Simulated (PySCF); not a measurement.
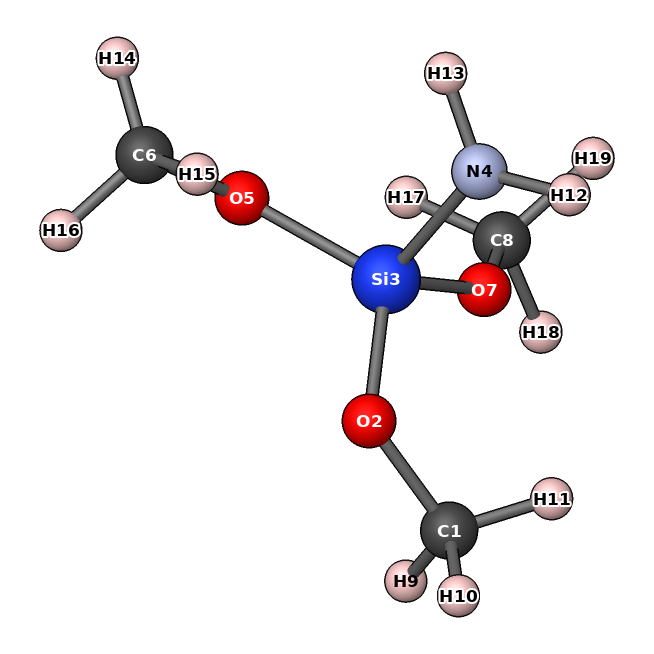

The questions are on isotropic NMR shieldings of the H atoms. Geometry: a frame of a GFN2-xTB molecular-dynamics simulation, not a minimum. Method: GIAO PBE0/pcSseg-1 NMR shielding, non-relativistic, gas phase (PySCF 2.14.0).

Which H atom is the most shielded (lowest chemical shift)?

H13 (31.48 ppm).

Which H atom is the least shielded (highest chemical shift)?

H19 (25.58 ppm).

How wide is the range of H shifts?

5.90 ppm.

List the isotropic NMR shieldings of the H atoms.

| atom | σ (ppm) |
| --- | --- |
| H9 | 27.93 |
| H10 | 27.21 |
| H11 | 28.69 |
| H12 | 29.34 |
| H13 | 31.48 |
| H14 | 29.61 |
| H15 | 27.79 |
| H16 | 27.94 |
| H17 | 26.67 |
| H18 | 26.68 |
| H19 | 25.58 |

Run time: the PBE0/pcSseg-1 NMR shielding run behind this (19 atoms in its input) took 74 s (wall time) on one thread (processor not recorded).
